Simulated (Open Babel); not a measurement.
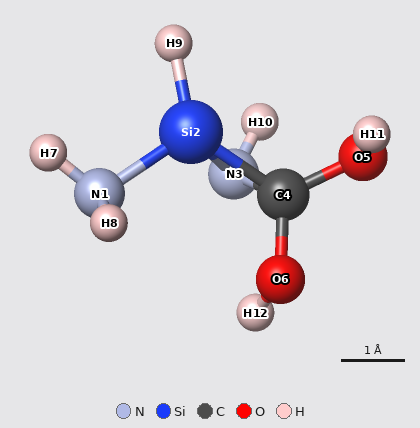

Fig. 1: The input geometry (ball-and-stick view, seen at a tilt; atoms are numbered from 1 in the order of the input).

## CH6N2O2Si: geometry relaxation

- system: CH6N2O2Si, SMILES N[SiH]1NC1(O)O
- method: MMFF94 (Open Babel 3.2.1)

Input file (run.py)
```python
import json, sys
from openbabel import openbabel as ob, pybel

mol = pybel.readstring("smi", 'N[SiH]1NC1(O)O')
mol.make3D(forcefield="uff", steps=100)
start = [list(a.coords) for a in mol.atoms]
symbols = [ob.GetSymbol(a.atomicnum) for a in mol.atoms]
print("formula", mol.formula, " perceived SMILES", mol.write("can").split()[0])

ff = ob.OBForceField.FindForceField("MMFF94")
if not ff.Setup(mol.OBMol):
    sys.exit("force field parameters are missing for this molecule")
unit = ff.GetUnit()
to_kcal = 1.0 if unit.startswith("kcal") else 1 / 4.184
e0 = ff.Energy()
print(f"start energy {e0:.5f} {unit}")
ff.FastRotorSearch()
print(f"after the rotor search {ff.Energy():.5f} {unit}")
path = []
ff.SteepestDescentInitialize(2500, 1e-05)
step, going = 0, True
while going and step < 2500:
    going = ff.SteepestDescentTakeNSteps(100)
    step += 100
    ff.GetCoordinates(mol.OBMol)
    path.append((step, ff.Energy() * to_kcal, [list(a.coords) for a in mol.atoms]))
    print(f"step {step:5d}  E = {ff.Energy():12.5f} {unit}")
done = step < 2500
print("converged" if done else "step limit reached")
terms = dict(bond=ff.E_Bond(), angle=ff.E_Angle(), stretch_bend=ff.E_StrBnd(), torsion=ff.E_Torsion(), out_of_plane=ff.E_OOP(), van_der_waals=ff.E_VDW(), electrostatic=ff.E_Electrostatic())
for k, e in terms.items():
    print(f"{k:<15} {e:12.5f} {unit}")
print(f"{'total':<15} {ff.Energy():12.5f} {unit}")
print(mol.write("xyz"))
out = dict(symbols=symbols, start=start, start_energy=e0 * to_kcal, energy=ff.Energy() * to_kcal, energy_term_names=list(terms), energy_terms=[e * to_kcal for e in terms.values()])
out.update(final=[list(a.coords) for a in mol.atoms], path=path, success=done)
json.dump(out, open("results.json", "w"))
```

Machine: 1 thread of Intel Xeon (Granite Rapids), 64 GiB of memory available, shared host.

Command:
```bash
python run.py
```

The program's output
```
formula CH6N2O2Si  perceived SMILES N[SiH]1NC1(O)O
start energy -54.59318 kcal/mol
after the rotor search -54.59318 kcal/mol
step   100  E =    -71.96588 kcal/mol
step   200  E =    -74.45799 kcal/mol
step   300  E =    -74.76752 kcal/mol
step   400  E =    -74.97658 kcal/mol
step   500  E =    -75.12775 kcal/mol
step   600  E =    -75.24652 kcal/mol
step   700  E =    -75.34867 kcal/mol
step   800  E =    -75.44507 kcal/mol
step   900  E =    -75.54574 kcal/mol
step  1000  E =    -75.66148 kcal/mol
step  1100  E =    -75.80956 kcal/mol
step  1200  E =    -76.02337 kcal/mol
step  1300  E =    -76.37143 kcal/mol
step  1400  E =    -76.98128 kcal/mol
step  1500  E =    -77.92504 kcal/mol
step  1600  E =    -78.80775 kcal/mol
step  1700  E =    -79.21011 kcal/mol
step  1800  E =    -79.30139 kcal/mol
step  1900  E =    -79.32381 kcal/mol
step  2000  E =    -79.33277 kcal/mol
step  2100  E =    -79.33582 kcal/mol
step  2200  E =    -79.33593 kcal/mol
converged
bond                 0.64951 kcal/mol
angle               10.19164 kcal/mol
stretch_bend         0.17419 kcal/mol
torsion             19.47139 kcal/mol
out_of_plane         0.00000 kcal/mol
van_der_waals       -0.27710 kcal/mol
electrostatic     -109.54556 kcal/mol
total              -79.33593 kcal/mol
12

N          0.99750        0.11492        0.33473
Si         2.66183       -0.14517        0.50746
N          3.03989        0.24771       -1.09476
C          3.49131       -1.08167       -0.87382
O          4.90049       -1.21503       -0.92224
O          2.77189       -2.01026       -1.66972
H          0.61809       -0.70238       -0.13585
H          0.92448        0.85776       -0.35770
H          3.34882        0.91478        1.26981
H          3.85228        0.86188       -1.07471
H          5.11657       -1.96287       -1.50533
H          2.26217       -1.49511       -2.32086
```

Trajectory as extended XYZ (Å, eV, eV/Å), 22 frames, from step=100 to step=2200
```
12
Properties=species:S:1:pos:R:3 step=100 energy=-3.12074
N     0.9558    0.0548    0.0165
Si    2.6032   -0.1782    0.2490
N     3.2546    0.4374   -1.1731
C     3.5438   -0.9550   -1.1554
O     4.9189   -1.2613   -0.9991
O     2.8675   -1.6411   -2.1970
H     0.5305    0.4194    0.8612
H     0.5173   -0.8408   -0.1759
H     3.2243    0.5896    1.3435
H     4.1127    0.9397   -0.9631
H     5.0219   -2.2245   -0.9089
H     2.4346   -0.9553   -2.7407
12
Properties=species:S:1:pos:R:3 step=200 energy=-3.22880
N     0.9557    0.1666    0.0348
Si    2.5850   -0.1478    0.3169
N     3.2504    0.3791   -1.1380
C     3.5348   -1.0087   -1.0329
O     4.9111   -1.3029   -0.8738
O     2.8713   -1.7463   -2.0473
H     0.4632    0.2888    0.9124
H     0.5423   -0.6347   -0.4317
H     3.2109    0.6944    1.3529
H     4.0956    0.9031   -0.9288
H     5.1065   -2.1181   -1.3689
H     2.4586   -1.0889   -2.6389
12
Properties=species:S:1:pos:R:3 step=300 energy=-3.24223
N     0.9596    0.1887    0.0431
Si    2.5859   -0.1381    0.3309
N     3.2509    0.3667   -1.1327
C     3.5281   -1.0207   -1.0103
O     4.9044   -1.3178   -0.8563
O     2.8578   -1.7667   -2.0142
H     0.4474    0.2302    0.9169
H     0.5654   -0.5742   -0.4986
H     3.2194    0.7144    1.3540
H     4.0977    0.8902   -0.9281
H     5.1172   -2.0735   -1.4317
H     2.4515   -1.1147   -2.6159
12
Properties=species:S:1:pos:R:3 step=400 energy=-3.25129
N     0.9633    0.2059    0.0526
Si    2.5880   -0.1300    0.3421
N     3.2494    0.3575   -1.1295
C     3.5221   -1.0294   -0.9935
O     4.8986   -1.3281   -0.8454
O     2.8449   -1.7825   -1.9877
H     0.4355    0.1728    0.9174
H     0.5883   -0.5171   -0.5536
H     3.2296    0.7290    1.3548
H     4.0977    0.8810   -0.9304
H     5.1232   -2.0389   -1.4711
H     2.4447   -1.1357   -2.5987
12
Properties=species:S:1:pos:R:3 step=500 energy=-3.25785
N     0.9668    0.2194    0.0632
Si    2.5905   -0.1232    0.3513
N     3.2461    0.3508   -1.1276
C     3.5168   -1.0354   -0.9808
O     4.8940   -1.3343   -0.8387
O     2.8335   -1.7952   -1.9658
H     0.4267    0.1174    0.9149
H     0.6099   -0.4626   -0.5989
H     3.2403    0.7400    1.3554
H     4.0955    0.8750   -0.9345
H     5.1259   -2.0136   -1.4956
H     2.4393   -1.1536   -2.5859
12
Properties=species:S:1:pos:R:3 step=600 energy=-3.26300
N     0.9699    0.2303    0.0747
Si    2.5932   -0.1174    0.3594
N     3.2414    0.3457   -1.1265
C     3.5123   -1.0395   -0.9709
O     4.8903   -1.3372   -0.8349
O     2.8237   -1.8057   -1.9473
H     0.4201    0.0637    0.9099
H     0.6302   -0.4097   -0.6367
H     3.2510    0.7487    1.3558
H     4.0915    0.8713   -0.9398
H     5.1263   -1.9963   -1.5106
H     2.4353   -1.1693   -2.5762
12
Properties=species:S:1:pos:R:3 step=700 energy=-3.26743
N     0.9727    0.2391    0.0871
Si    2.5962   -0.1124    0.3668
N     3.2356    0.3419   -1.1259
C     3.5083   -1.0422   -0.9627
O     4.8875   -1.3375   -0.8332
O     2.8152   -1.8147   -1.9310
H     0.4152    0.0109    0.9023
H     0.6497   -0.3573   -0.6687
H     3.2616    0.7561    1.3559
H     4.0860    0.8695   -0.9460
H     5.1251   -1.9852   -1.5191
H     2.4324   -1.1836   -2.5684
12
Properties=species:S:1:pos:R:3 step=800 energy=-3.27161
N     0.9753    0.2463    0.1002
Si    2.5993   -0.1079    0.3739
N     3.2287    0.3389   -1.1255
C     3.5047   -1.0439   -0.9558
O     4.8852   -1.3358   -0.8331
O     2.8077   -1.8227   -1.9161
H     0.4116   -0.0423    0.8918
H     0.6690   -0.3039   -0.6965
H     3.2722    0.7630    1.3559
H     4.0791    0.8690   -0.9527
H     5.1226   -1.9789   -1.5234
H     2.4299   -1.1972   -2.5617
12
Properties=species:S:1:pos:R:3 step=900 energy=-3.27597
N     0.9779    0.2522    0.1146
Si    2.6027   -0.1039    0.3812
N     3.2207    0.3363   -1.1251
C     3.5014   -1.0449   -0.9494
O     4.8835   -1.3325   -0.8342
O     2.8008   -1.8304   -1.9016
H     0.4092   -0.0978    0.8772
H     0.6888   -0.2471   -0.7212
H     3.2830    0.7698    1.3556
H     4.0709    0.8696   -0.9601
H     5.1192   -1.9759   -1.5247
H     2.4272   -1.2108   -2.5552
12
Properties=species:S:1:pos:R:3 step=1000 energy=-3.28099
N     0.9806    0.2569    0.1306
Si    2.6066   -0.1003    0.3891
N     3.2113    0.3340   -1.1245
C     3.4982   -1.0456   -0.9433
O     4.8821   -1.3276   -0.8366
O     2.7940   -1.8382   -1.8868
H     0.4079   -0.1579    0.8571
H     0.7102   -0.1843   -0.7434
H     3.2944    0.7772    1.3548
H     4.0610    0.8707   -0.9682
H     5.1151   -1.9754   -1.5239
H     2.4239   -1.2250   -2.5481
12
Properties=species:S:1:pos:R:3 step=1100 energy=-3.28741
N     0.9836    0.2602    0.1493
Si    2.6112   -0.0973    0.3984
N     3.1999    0.3313   -1.1234
C     3.4949   -1.0461   -0.9368
O     4.8811   -1.3209   -0.8403
O     2.7872   -1.8469   -1.8705
H     0.4081   -0.2256    0.8280
H     0.7346   -0.1109   -0.7630
H     3.3068    0.7859    1.3532
H     4.0488    0.8724   -0.9772
H     5.1103   -1.9767   -1.5213
H     2.4189   -1.2409   -2.5393
12
Properties=species:S:1:pos:R:3 step=1200 energy=-3.29669
N     0.9869    0.2614    0.1721
Si    2.6169   -0.0950    0.4100
N     3.1854    0.3278   -1.1215
C     3.4914   -1.0467   -0.9294
O     4.8803   -1.3120   -0.8458
O     2.7798   -1.8575   -1.8514
H     0.4107   -0.3059    0.7836
H     0.7643   -0.0198   -0.7787
H     3.3209    0.7972    1.3501
H     4.0330    0.8744   -0.9875
H     5.1049   -1.9792   -1.5174
H     2.4109   -1.2599   -2.5271
12
Properties=species:S:1:pos:R:3 step=1300 energy=-3.31178
N     0.9910    0.2582    0.2010
Si    2.6244   -0.0946    0.4256
N     3.1660    0.3224   -1.1178
C     3.4877   -1.0481   -0.9203
O     4.8800   -1.2999   -0.8541
O     2.7716   -1.8716   -1.8273
H     0.4180   -0.4045    0.7115
H     0.8023    0.0996   -0.7854
H     3.3369    0.8130    1.3441
H     4.0115    0.8765   -0.9997
H     5.0990   -1.9825   -1.5122
H     2.3972   -1.2841   -2.5086
12
Properties=species:S:1:pos:R:3 step=1400 energy=-3.33822
N     0.9957    0.2456    0.2377
Si    2.6343   -0.0982    0.4475
N     3.1394    0.3137   -1.1109
C     3.4839   -1.0509   -0.9087
O     4.8805   -1.2830   -0.8670
O     2.7627   -1.8916   -1.7954
H     0.4360   -0.5238    0.5893
H     0.8512    0.2601   -0.7694
H     3.3540    0.8366    1.3326
H     3.9811    0.8780   -1.0137
H     5.0932   -1.9854   -1.5062
H     2.3732   -1.3165   -2.4787
12
Properties=species:S:1:pos:R:3 step=1500 energy=-3.37915
N     0.9999    0.2157    0.2780
Si    2.6465   -0.1079    0.4746
N     3.1064    0.2999   -1.1005
C     3.4816   -1.0560   -0.8951
O     4.8828   -1.2614   -0.8855
O     2.7549   -1.9194   -1.7551
H     0.4754   -0.6450    0.3962
H     0.9043    0.4578   -0.7067
H     3.3663    0.8685    1.3138
H     3.9420    0.8777   -1.0288
H     5.0900   -1.9863   -1.5011
H     2.3353   -1.3589   -2.4327
12
Properties=species:S:1:pos:R:3 step=1600 energy=-3.41743
N     1.0016    0.1729    0.3077
Si    2.6570   -0.1213    0.4964
N     3.0770    0.2830   -1.0920
C     3.4830   -1.0633   -0.8838
O     4.8878   -1.2409   -0.9045
O     2.7530   -1.9513   -1.7155
H     0.5343   -0.7186    0.1718
H     0.9357    0.6410   -0.5950
H     3.3654    0.8976    1.2942
H     3.9049    0.8746   -1.0435
H     5.0931   -1.9829   -1.4997
H     2.2923   -1.4062   -2.3789
12
Properties=species:S:1:pos:R:3 step=1700 energy=-3.43487
N     1.0007    0.1390    0.3224
Si    2.6618   -0.1326    0.5055
N     3.0586    0.2673   -1.0904
C     3.4869   -1.0712   -0.8777
O     4.8937   -1.2277   -0.9157
O     2.7586   -1.9790   -1.6893
H     0.5830   -0.7307    0.0033
H     0.9375    0.7606   -0.4822
H     3.3571    0.9122    1.2812
H     3.8795    0.8694   -1.0570
H     5.1019   -1.9753   -1.5025
H     2.2660   -1.4475   -2.3407
12
Properties=species:S:1:pos:R:3 step=1800 energy=-3.43883
N     0.9994    0.1254    0.3283
Si    2.6624   -0.1386    0.5072
N     3.0499    0.2581   -1.0918
C     3.4892   -1.0762   -0.8754
O     4.8971   -1.2217   -0.9192
O     2.7642   -1.9941   -1.6787
H     0.6028   -0.7213   -0.0703
H     0.9321    0.8113   -0.4214
H     3.3525    0.9153    1.2754
H     3.8669    0.8658   -1.0650
H     5.1085   -1.9693   -1.5047
H     2.2603   -1.4702   -2.3275
12
Properties=species:S:1:pos:R:3 step=1900 energy=-3.43981
N     0.9986    0.1202    0.3312
Si    2.6623   -0.1415    0.5075
N     3.0455    0.2534   -1.0930
C     3.4902   -1.0787   -0.8745
O     4.8987   -1.2188   -0.9206
O     2.7675   -2.0015   -1.6743
H     0.6105   -0.7136   -0.1018
H     0.9287    0.8335   -0.3921
H     3.3506    0.9155    1.2728
H     3.8605    0.8640   -1.0693
H     5.1121   -1.9662   -1.5055
H     2.2601   -1.4816   -2.3234
12
Properties=species:S:1:pos:R:3 step=2000 energy=-3.44019
N     0.9979    0.1169    0.3333
Si    2.6620   -0.1437    0.5075
N     3.0422    0.2500   -1.0940
C     3.4909   -1.0805   -0.8740
O     4.8998   -1.2166   -0.9215
O     2.7701   -2.0068   -1.6714
H     0.6152   -0.7071   -0.1226
H     0.9262    0.8483   -0.3715
H     3.3495    0.9152    1.2710
H     3.8556    0.8627   -1.0725
H     5.1148   -1.9641   -1.5057
H     2.2611   -1.4897   -2.3216
12
Properties=species:S:1:pos:R:3 step=2100 energy=-3.44033
N     0.9975    0.1150    0.3346
Si    2.6618   -0.1451    0.5075
N     3.0400    0.2479   -1.0947
C     3.4913   -1.0816   -0.8738
O     4.9004   -1.2151   -0.9222
O     2.7718   -2.0101   -1.6698
H     0.6179   -0.7026   -0.1351
H     0.9246    0.8572   -0.3585
H     3.3489    0.9148    1.2699
H     3.8525    0.8619   -1.0746
H     5.1165   -1.9630   -1.5054
H     2.2621   -1.4948   -2.3209
12
Properties=species:S:1:pos:R:3 step=2200 energy=-3.44033
N     0.9975    0.1149    0.3347
Si    2.6618   -0.1452    0.5075
N     3.0399    0.2477   -1.0948
C     3.4913   -1.0817   -0.8738
O     4.9005   -1.2150   -0.9222
O     2.7719   -2.0103   -1.6697
H     0.6181   -0.7024   -0.1358
H     0.9245    0.8578   -0.3577
H     3.3488    0.9148    1.2698
H     3.8523    0.8619   -1.0747
H     5.1166   -1.9629   -1.5053
H     2.2622   -1.4951   -2.3209
```

Key numbers

- outcome: converged
- total energy: −0.126430 hartree
- peak memory: 0.07 GiB

The Open Babel run behind this (12 atoms in its input) needed 0.24 s of wall time on one thread of Intel Xeon 6975P-C (Granite Rapids). The machine was shared with other jobs, which can slow a run.
